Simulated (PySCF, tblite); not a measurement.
# CNO−: protonation, part 2 of 3

tblite 0.8.0 and PySCF 2.14.0. Atoms count from 0. The steps go on from the part before.

## (11) Single point (CHNO, N=C=O): PBE0-D3(BJ)/ma-def2-TZVP

Geometry: PBE0-D3(BJ)/ma-def2-SVP.

What the job is given:

```
{"job": {"kind": "sp", "xc": "PBE0", "basis": "ma-def2-TZVP", "d3": "d3bj", "grid": 2}, "charge": 0, "multiplicity": 1}
N      1.146471     0.173866    -0.149961
C     -0.058227     0.092859    -0.073984
O     -1.201468     0.023265     0.136204
H      1.741025     0.172769    -0.964537
```

Output:

```text
coarse grid: 3856 points
cycle   1  E = -168.4868700593  dE =  5.554e-01  |g| = 6.820e-01  |ddm| = 1.686e+00
cycle   2  E = -168.2402774793  dE =  2.466e-01  |g| = 1.361e+00  |ddm| = 1.001e+00
cycle   3  E = -168.5615061104  dE = -3.212e-01  |g| = 2.356e-01  |ddm| = 6.890e-01
cycle   4  E = -168.5723963054  dE = -1.089e-02  |g| = 6.512e-02  |ddm| = 1.449e-01
cycle   5  E = -168.5732446795  dE = -8.484e-04  |g| = 1.258e-02  |ddm| = 3.995e-02
cycle   6  E = -168.5732800260  dE = -3.535e-05  |g| = 2.297e-03  |ddm| = 9.533e-03
cycle   7  E = -168.5732811342  dE = -1.108e-06  |g| = 2.411e-04  |ddm| = 1.447e-03
final grid: 38784 points
cycle   8  E = -168.5694278542  dE = -3.512e-06  |g| = 9.963e-03  |ddm| = 3.149e-02
cycle   9  E = -168.5693520939  dE =  7.576e-05  |g| = 2.226e-02  |ddm| = 1.420e-02
cycle  10  E = -168.5694450058  dE = -9.291e-05  |g| = 1.214e-03  |ddm| = 1.068e-02
cycle  11  E = -168.5694453296  dE = -3.237e-07  |g| = 3.909e-04  |ddm| = 8.275e-04
cycle  12  E = -168.5694453559  dE = -2.636e-08  |g| = 7.923e-05  |ddm| = 1.941e-04
cycle  13  E = -168.5694453572  dE = -1.213e-09  |g| = 1.484e-05  |ddm| = 4.978e-05
converged SCF energy = -168.5694453572
```

It took 0.98 s on 1 thread of Arm Neoverse V2, shared host.

## (12) Geometry optimisation with GFN2-xTB

This step treats CHNO, `N#CO`.

What the job is given:

```
{"job": {"kind": "relax", "xc": "GFN2-xTB", "basis": "xTB"}, "charge": 0, "multiplicity": 1}
N      1.223300     0.173800    -0.017900
C      0.006400     0.110800    -0.030900
O     -1.184400     0.014900     0.000200
H     -1.579100    -0.713200     0.502400
```

Output:

```text
step      E/eV     max force
  0    -260.57070   12.583
  1    -255.98827   60.349
  2    -260.91823    4.862
  3    -261.03824    3.028
  4    -261.07884    1.146
  5    -261.08632    0.301
  6    -261.08716    0.218
  7    -261.08815    0.016
  8    -261.08816    0.015
  9    -261.08820    0.025
 10    -261.08821    0.013
 11    -261.08821    0.006
```

The steps of the relaxation: (the energy doesn't fall at every step)

| step | energy from step 0 (eV) | largest force (eV/Å) |
| --- | --- | --- |
| 0 | 0.0000 | 12.5829 |
| 1 | 4.5824 | 60.3488 |
| 2 | -0.3475 | 4.8622 |
| 3 | -0.4675 | 3.0275 |
| 4 | -0.5081 | 1.1460 |
| 5 | -0.5156 | 0.3005 |
| 6 | -0.5165 | 0.2180 |
| 7 | -0.5174 | 0.0162 |
| 8 | -0.5175 | 0.0152 |
| 9 | -0.5175 | 0.0251 |
| 10 | -0.5175 | 0.0130 |
| 11 | -0.5175 | 0.0064 |

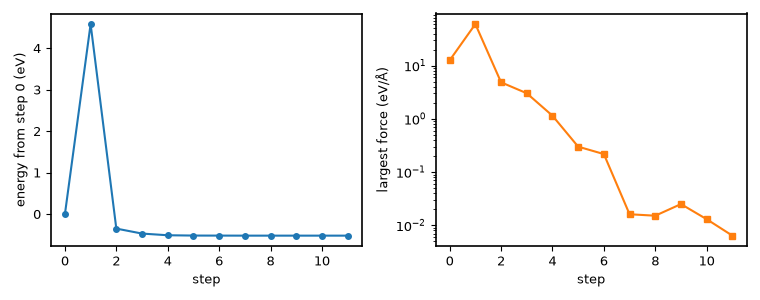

Energy and force, step by step.

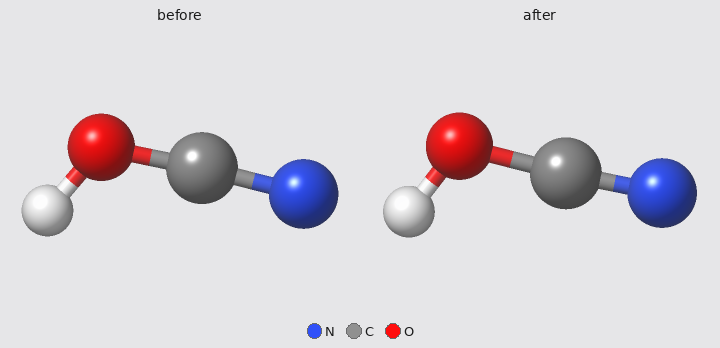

Before and after, at one scale.

Close pairs (by a distance rule), those that changed most:

| bond | before (Å) | after (Å) | change (Å) |
| --- | --- | --- | --- |
| C1–O2 | 1.195 | 1.276 | +0.081 |
| N0–C1 | 1.219 | 1.142 | -0.077 |
| O2–H3 | 0.969 | 0.965 | -0.004 |

The next job starts from the end point, and lists it.

## (13) Infrared spectrum with GFN2-xTB

What the job is given:

```
{"job": {"kind": "ir", "xc": "GFN2-xTB", "basis": "xTB"}, "charge": 0, "multiplicity": 1}
N      1.194754     0.184088    -0.030446
C      0.057309     0.086673    -0.004339
O     -1.217618     0.026579    -0.012305
H     -1.568331    -0.711148     0.500990
```

Output:

```text
mode    cm-1     km/mol
  1     449.9     30.11
  2     485.0     29.65
  3    1071.3    186.04
  4    1141.2    117.41
  5    2473.4    431.20
  6    3483.6     56.85
ZPE 54.457  H(298)-E 65.813  G(298)-E -6.220 kJ/mol  S 241.60 J/(mol K)
```

The strongest bands and the atoms that carry them (share of the mass-weighted mode):

| cm⁻¹ | km/mol | atoms |
| --- | --- | --- |
| 450 | 30.1 | C1 64 %, N0 18 %, H3 12 % |
| 485 | 29.6 | C1 72 %, N0 17 %, O2 10 % |
| 1071 | 186.0 | H3 81 %, O2 10 % |
| 1141 | 117.4 | O2 58 %, N0 32 % |
| 2473 | 431.2 | C1 63 %, N0 35 % |
| 3484 | 56.9 | H3 94 % |

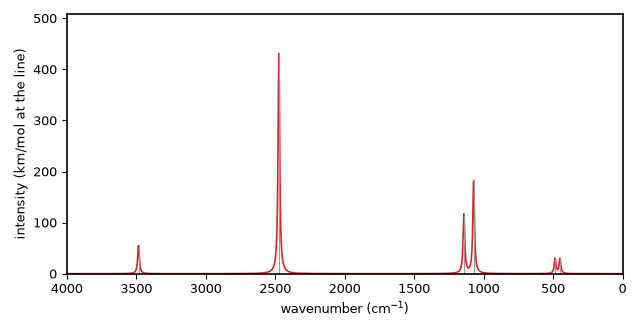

The infrared spectrum from these modes, unscaled. Lines are broadened to a width of 14 cm⁻¹ (Lorentzian).

## (14) Optimising the geometry at PBE0-D3(BJ)/ma-def2-SVP

This step treats CHNO, `N#CO`.

What the job is given:

```
{"job": {"xc": "PBE0", "basis": "ma-def2-SVP", "d3": "d3bj", "grid": 1, "kind": "geom"}, "charge": 0, "multiplicity": 1}
N      1.194754     0.184088    -0.030446
C      0.057309     0.086673    -0.004339
O     -1.217618     0.026579    -0.012305
H     -1.568331    -0.711148     0.500990
```

Output:

```text
step   0  E = -168.33193370  max force = 0.045457
step   1  E = -168.33290019  max force = 0.001017
step   2  E = -168.33290271  max force = 0.000117
optimisation converged
```

Wall time 1.4 s (1 thread of Arm Neoverse V2, shared host).

Step by step:

| step | energy from step 0 (eV) | largest force component (eV/Å) |
| --- | --- | --- |
| 0 | 0.0000 | 2.3375 |
| 1 | -0.0263 | 0.0523 |
| 2 | -0.0264 | 0.0060 |

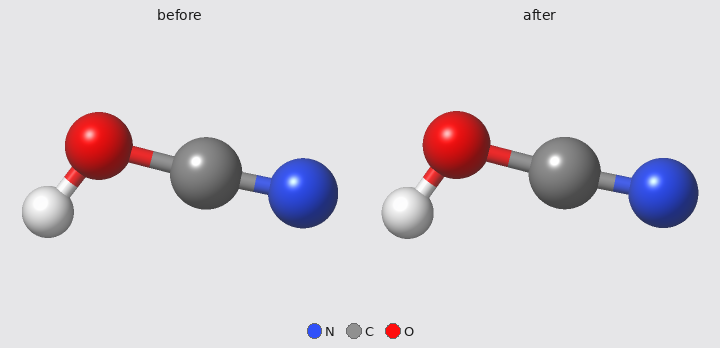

Before and after, at one scale.

Distances of close pairs at the start and the end, largest changes first:

| bond | before (Å) | after (Å) | change (Å) |
| --- | --- | --- | --- |
| N0–C1 | 1.142 | 1.160 | +0.018 |
| C1–O2 | 1.276 | 1.288 | +0.011 |
| O2–H3 | 0.965 | 0.968 | +0.003 |

The next job starts from the end point, and lists it.

| at the end point | value |
| --- | --- |
| point group (found at 0.08 Å tolerance) | Cs |
| rotational constants (GHz, main isotopes) | 682.4, 10.687, 10.522 |
| dipole moment (D) | 4.04 |

## (15) Harmonic vibrations (CHNO, N#CO): PBE0-D3(BJ)/ma-def2-SVP

What the job is given:

```
{"job": {"xc": "PBE0", "basis": "ma-def2-SVP", "d3": "d3bj", "grid": 2, "kind": "hessian"}, "charge": 0, "multiplicity": 1}
N      1.206883     0.187406    -0.034446
C      0.051893     0.085993    -0.005512
O     -1.234417     0.030422    -0.014653
H     -1.556730    -0.716855     0.509524
```

Output:

```text
coarse grid: 3856 points
cycle   1  E = -168.2295736844  dE =  4.915e-01  |g| = 5.893e-01  |ddm| = 2.451e+00
cycle   2  E = -168.0157768468  dE =  2.138e-01  |g| = 1.146e+00  |ddm| = 1.555e+00
cycle   3  E = -168.2994364642  dE = -2.837e-01  |g| = 2.020e-01  |ddm| = 1.024e+00
cycle   4  E = -168.3069233244  dE = -7.487e-03  |g| = 5.384e-02  |ddm| = 1.753e-01
cycle   5  E = -168.3074958446  dE = -5.725e-04  |g| = 7.166e-03  |ddm| = 4.522e-02
cycle   6  E = -168.3075072483  dE = -1.140e-05  |g| = 1.690e-03  |ddm| = 8.293e-03
cycle   7  E = -168.3075078967  dE = -6.483e-07  |g| = 2.802e-04  |ddm| = 1.890e-03
final grid: 38784 points
cycle   8  E = -168.3329096309  dE = -5.426e-06  |g| = 5.112e-03  |ddm| = 1.541e-02
cycle   9  E = -168.3328981717  dE =  1.146e-05  |g| = 9.052e-03  |ddm| = 1.021e-02
cycle  10  E = -168.3329141441  dE = -1.597e-05  |g| = 1.746e-03  |ddm| = 7.178e-03
cycle  11  E = -168.3329147978  dE = -6.537e-07  |g| = 1.869e-04  |ddm| = 1.422e-03
cycle  12  E = -168.3329148045  dE = -6.766e-09  |g| = 4.165e-05  |ddm| = 1.795e-04
cycle  13  E = -168.3329148050  dE = -4.374e-10  |g| = 3.008e-06  |ddm| = 4.471e-05
cycle  14  E = -168.3329148050  dE = -2.359e-12  |g| = 4.045e-07  |ddm| = 4.507e-06
converged SCF energy = -168.3329148050

mode    cm-1
  1     456.3
  2     525.4
  3    1147.7
  4    1199.4
  5    2439.4
  6    3827.0
ZPE 57.391  H(298)-E 68.625  G(298)-E -3.323 kJ/mol  S 241.32 J/(mol K)
```

Run time: 8 s. Hardware: 1 thread of Arm Neoverse V2, shared host; peak memory 0.73 GiB.

Zero-point energy 57.39 kJ/mol (xTB gave 54.46).

## (16) Single point (CHNO, N#CO): PBE0-D3(BJ)/ma-def2-TZVP

Geometry: PBE0-D3(BJ)/ma-def2-SVP.

What the job is given:

```
{"job": {"kind": "sp", "xc": "PBE0", "basis": "ma-def2-TZVP", "d3": "d3bj", "grid": 2}, "charge": 0, "multiplicity": 1}
N      1.206883     0.187406    -0.034446
C      0.051893     0.085993    -0.005512
O     -1.234417     0.030422    -0.014653
H     -1.556730    -0.716855     0.509524
```

Output:

```text
coarse grid: 3856 points
cycle   1  E = -168.4465675501  dE =  5.051e-01  |g| = 6.197e-01  |ddm| = 1.700e+00
cycle   2  E = -168.2363906339  dE =  2.102e-01  |g| = 1.174e+00  |ddm| = 1.167e+00
cycle   3  E = -168.5182150141  dE = -2.818e-01  |g| = 2.215e-01  |ddm| = 7.556e-01
cycle   4  E = -168.5266804093  dE = -8.465e-03  |g| = 6.108e-02  |ddm| = 1.330e-01
cycle   5  E = -168.5273733584  dE = -6.929e-04  |g| = 1.029e-02  |ddm| = 3.981e-02
cycle   6  E = -168.5273957563  dE = -2.240e-05  |g| = 1.707e-03  |ddm| = 7.266e-03
cycle   7  E = -168.5273963420  dE = -5.856e-07  |g| = 2.818e-04  |ddm| = 1.554e-03
final grid: 38784 points
cycle   8  E = -168.5228142876  dE = -1.730e-05  |g| = 4.839e-03  |ddm| = 2.319e-02
cycle   9  E = -168.5228066964  dE =  7.591e-06  |g| = 7.842e-03  |ddm| = 6.152e-03
cycle  10  E = -168.5228176807  dE = -1.098e-05  |g| = 1.737e-03  |ddm| = 4.528e-03
cycle  11  E = -168.5228182899  dE = -6.092e-07  |g| = 3.844e-04  |ddm| = 1.018e-03
cycle  12  E = -168.5228183146  dE = -2.468e-08  |g| = 8.355e-05  |ddm| = 2.171e-04
cycle  13  E = -168.5228183161  dE = -1.502e-09  |g| = 7.127e-06  |ddm| = 6.196e-05
converged SCF energy = -168.5228183161
```

It took 0.96 s on 1 thread of Arm Neoverse V2, shared host; peak memory 0.43 GiB.

## (17) Protonation: PBE0-D3(BJ)/ma-def2-TZVP

This step combines the energies above: geometries from PBE0-D3(BJ)/ma-def2-SVP, zero-point and thermal terms from PBE0-D3(BJ)/ma-def2-SVP.

What the job is given:

```
{"job": {"kind": "pa", "geom": {"xc": "PBE0", "basis": "ma-def2-SVP", "d3": "d3bj", "grid": 1}, "hess": 1, "level": {"xc": "PBE0", "basis": "ma-def2-TZVP", "d3": "d3bj"}}, "charge": -1, "multiplicity": 1}
N      1.207084     0.179886    -0.012605
C      0.017087     0.102150    -0.007842
O     -1.201871     0.022481    -0.002941
```

Output (the driver's rows laid out field by field):

```text
protonation site by site, PBE0-D3(BJ)/ma-def2-TZVP // PBE0-D3(BJ)/ma-def2-SVP

row 1
  formula                 CHNO
  charge                  0
  multiplicity            1
  smiles                  N=C=O
  kept                    yes
  pieces                  1
  point_group             Cs
  atom                    0
  element                 N
  electronic              1461.46
  enthalpy                1438.58
  free_energy             1411.85
  share_gas               1.0

row 2
  formula                 CHNO
  charge                  0
  multiplicity            1
  smiles                  N#CO
  kept                    yes
  pieces                  1
  point_group             Cs
  atom                    2
  element                 O
  electronic              1339.04
  enthalpy                1315.01
  free_energy             1289.04
  share_gas               3.052e-22
```

It took 30 s on 1 thread of Arm Neoverse V2, shared host; peak memory 0.43 GiB.

Energy given off on adding a proton (kJ/mol, gas phase, 298 K for the thermal columns):

| site | product | electronic | enthalpy | free energy |
| --- | --- | --- | --- | --- |
| N0 | N=C=O | 1461.5 | 1438.6 | 1411.8 |
| O2 | N#CO | 1339.0 | 1315.0 | 1289.0 |

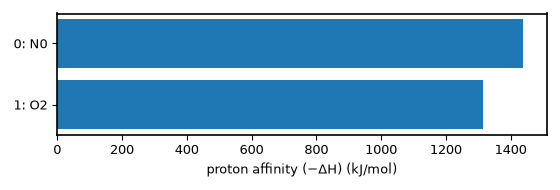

Energy given off on adding a proton, as enthalpies.

## (18) Single point (CNO−): wavefunction

Geometry: PBE0-D3(BJ)/ma-def2-SVP.

What the job is given:

```
{"job": {"kind": "sp", "xc": "CCSD(T)", "basis": "ma-def2-TZVP", "grid": 2}, "charge": -1, "multiplicity": 1}
N      1.207084     0.179886    -0.012605
C      0.017087     0.102150    -0.007842
O     -1.201871     0.022481    -0.002941
```

With the program's defaults for keys left out, this is: wavefunction single point, frozen core, gas phase.

Output:

```text
final grid: 33408 points
cycle   1  E = -167.1929587054  dE =  3.099e-01  |g| = 6.431e-01  |ddm| = 1.538e+00
cycle   2  E = -167.2427971891  dE = -4.984e-02  |g| = 4.535e-01  |ddm| = 6.164e-01
cycle   3  E = -167.2782151456  dE = -3.542e-02  |g| = 3.811e-02  |ddm| = 2.453e-01
cycle   4  E = -167.2789633308  dE = -7.482e-04  |g| = 1.442e-02  |ddm| = 6.742e-02
cycle   5  E = -167.2790174884  dE = -5.416e-05  |g| = 6.644e-03  |ddm| = 1.931e-02
cycle   6  E = -167.2790333034  dE = -1.581e-05  |g| = 1.939e-03  |ddm| = 7.865e-03
cycle   7  E = -167.2790348192  dE = -1.516e-06  |g| = 4.605e-04  |ddm| = 3.720e-03
cycle   8  E = -167.2790349099  dE = -9.073e-08  |g| = 1.265e-04  |ddm| = 7.335e-04
cycle   9  E = -167.2790349176  dE = -7.677e-09  |g| = 2.588e-05  |ddm| = 1.962e-04
converged SCF energy = -167.2790349176
E(HF, exact integrals) = -167.2791232115
E(MP2) = -167.8627586292
E(CCSD) = -167.8550569883
E(CCSD(T)) = -167.8845448240
T1 diagnostic = 0.0176
```

Wall time 27 s (1 thread of Arm Neoverse V2, shared host); peak memory 0.85 GiB.

## (19) Single point (CHNO, N=C=O): wavefunction

Geometry: PBE0-D3(BJ)/ma-def2-SVP.

What the job is given:

```
{"job": {"kind": "sp", "xc": "CCSD(T)", "basis": "ma-def2-TZVP", "grid": 2}, "charge": 0, "multiplicity": 1}
N      1.146471     0.173866    -0.149961
C     -0.058227     0.092859    -0.073984
O     -1.201468     0.023265     0.136204
H      1.741025     0.172769    -0.964537
```

Method: wavefunction single point, frozen core, gas phase.

Output:

```text
final grid: 38784 points
cycle   1  E = -167.7507601395  dE =  6.328e-01  |g| = 6.386e-01  |ddm| = 1.604e+00
cycle   2  E = -167.7979978332  dE = -4.724e-02  |g| = 4.659e-01  |ddm| = 5.427e-01
cycle   3  E = -167.8349820171  dE = -3.698e-02  |g| = 6.058e-02  |ddm| = 2.418e-01
cycle   4  E = -167.8357719897  dE = -7.900e-04  |g| = 2.339e-02  |ddm| = 4.495e-02
cycle   5  E = -167.8359194822  dE = -1.475e-04  |g| = 7.147e-03  |ddm| = 1.822e-02
cycle   6  E = -167.8359407763  dE = -2.129e-05  |g| = 2.650e-03  |ddm| = 5.759e-03
cycle   7  E = -167.8359484866  dE = -7.710e-06  |g| = 1.228e-03  |ddm| = 4.537e-03
cycle   8  E = -167.8359504856  dE = -1.999e-06  |g| = 3.977e-04  |ddm| = 2.841e-03
cycle   9  E = -167.8359506961  dE = -2.106e-07  |g| = 9.794e-05  |ddm| = 1.109e-03
cycle  10  E = -167.8359507036  dE = -7.472e-09  |g| = 2.524e-05  |ddm| = 1.996e-04
converged SCF energy = -167.8359507036
E(HF, exact integrals) = -167.8360363559
E(MP2) = -168.4096512024
E(CCSD) = -168.4073077603
E(CCSD(T)) = -168.4356224402
T1 diagnostic = 0.0180
```

It took 36 s on 1 thread of Arm Neoverse V2, shared host; peak memory 0.97 GiB.

## (20) Single point (CHNO, N#CO): wavefunction

Geometry: PBE0-D3(BJ)/ma-def2-SVP.

What the job is given:

```
{"job": {"kind": "sp", "xc": "CCSD(T)", "basis": "ma-def2-TZVP", "grid": 2}, "charge": 0, "multiplicity": 1}
N      1.206883     0.187406    -0.034446
C      0.051893     0.085993    -0.005512
O     -1.234417     0.030422    -0.014653
H     -1.556730    -0.716855     0.509524
```

Level: wavefunction single point, frozen core, gas phase.

Output:

```text
final grid: 38784 points
cycle   1  E = -167.7003548128  dE =  5.505e-01  |g| = 6.100e-01  |ddm| = 1.622e+00
cycle   2  E = -167.7467663628  dE = -4.641e-02  |g| = 4.945e-01  |ddm| = 6.207e-01
cycle   3  E = -167.7943713993  dE = -4.761e-02  |g| = 6.838e-02  |ddm| = 3.059e-01
cycle   4  E = -167.7960369938  dE = -1.666e-03  |g| = 3.154e-02  |ddm| = 6.801e-02
cycle   5  E = -167.7963884362  dE = -3.514e-04  |g| = 1.045e-02  |ddm| = 4.237e-02
cycle   6  E = -167.7964355760  dE = -4.714e-05  |g| = 3.466e-03  |ddm| = 1.655e-02
cycle   7  E = -167.7964428719  dE = -7.296e-06  |g| = 1.087e-03  |ddm| = 7.526e-03
cycle   8  E = -167.7964438676  dE = -9.957e-07  |g| = 4.746e-04  |ddm| = 1.681e-03
cycle   9  E = -167.7964441833  dE = -3.157e-07  |g| = 2.264e-04  |ddm| = 8.909e-04
cycle  10  E = -167.7964442643  dE = -8.100e-08  |g| = 5.098e-05  |ddm| = 6.311e-04
cycle  11  E = -167.7964442671  dE = -2.803e-09  |g| = 1.023e-05  |ddm| = 1.202e-04
converged SCF energy = -167.7964442671
E(HF, exact integrals) = -167.7965167956
E(MP2) = -168.3689311736
E(CCSD) = -168.3701781666
E(CCSD(T)) = -168.3968130608
T1 diagnostic = 0.0146
```

It took 35 s on 1 thread of Arm Neoverse V2, shared host; peak memory 1 GiB.

## (21) Protonation: CCSD(T)/ma-def2-TZVP

This step combines the energies above: geometries from PBE0-D3(BJ)/ma-def2-SVP, zero-point and thermal terms from PBE0-D3(BJ)/ma-def2-SVP.

What the job is given:

```
{"job": {"kind": "pa", "geom": {"xc": "PBE0", "basis": "ma-def2-SVP", "d3": "d3bj", "grid": 1}, "hess": 1, "level": {"xc": "CCSD(T)", "basis": "ma-def2-TZVP"}}, "charge": -1, "multiplicity": 1}
N      1.207084     0.179886    -0.012605
C      0.017087     0.102150    -0.007842
O     -1.201871     0.022481    -0.002941
```

Output (the driver's rows laid out field by field):

```text
protonation site by site, CCSD(T)/ma-def2-TZVP // PBE0-D3(BJ)/ma-def2-SVP

row 1
  formula                 CHNO
  charge                  0
  multiplicity            1
  smiles                  N=C=O
  kept                    yes
  pieces                  1
  point_group             Cs
  atom                    0
  element                 N
  electronic              1446.85
  enthalpy                1423.97
  free_energy             1397.24
  share_gas               1.0

row 2
  formula                 CHNO
  charge                  0
  multiplicity            1
  smiles                  N#CO
  kept                    yes
  pieces                  1
  point_group             Cs
  atom                    2
  element                 O
  electronic              1344.96
  enthalpy                1320.92
  free_energy             1294.96
  share_gas               1.206e-18
```

It took 97 s on 1 thread of Arm Neoverse V2, shared host; peak memory 1 GiB.

Energy given off on adding a proton (kJ/mol, gas phase, 298 K for the thermal columns):

| site | product | electronic | enthalpy | free energy |
| --- | --- | --- | --- | --- |
| N0 | N=C=O | 1446.8 | 1424.0 | 1397.2 |
| O2 | N#CO | 1345.0 | 1320.9 | 1295.0 |

[end of part 2 of 3]
